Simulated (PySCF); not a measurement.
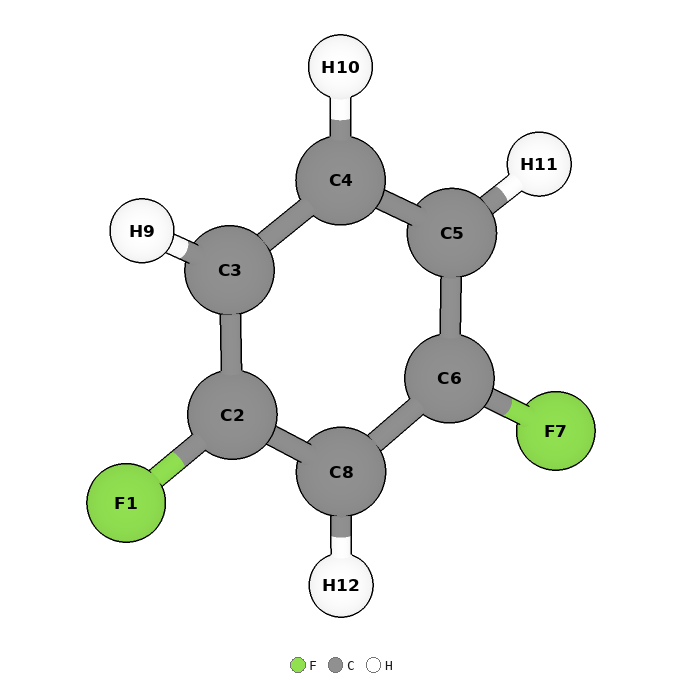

Numbered structure. Computed geometry: PBE0-D3(BJ)/def2-TZVP optimisation. No frequency run is at hand to confirm it as a minimum.

Give these bond angles: C3–C4–C5, C3–C4–H10, C2–C3–C4, C4–C3–H9, C2–C3–H9, F1–C2–C3, C3–C2–C8, F1–C2–C8, C2–C8–C6, C2–C8–H12.

```tsv
angle	degrees
C3–C4–C5	121.1
C3–C4–H10	119.4
C2–C3–C4	118.3
C4–C3–H9	122.0
C2–C3–H9	119.8
F1–C2–C3	119.0
C3–C2–C8	122.6
F1–C2–C8	118.4
C2–C8–C6	117.1
C2–C8–H12	121.4
```

Timing: the PBE0-D3(BJ)/def2-TZVP geometry optimisation behind this took 3.7 min (wall time) on 2 threads of Intel Xeon Platinum 8259CL. Shared host.
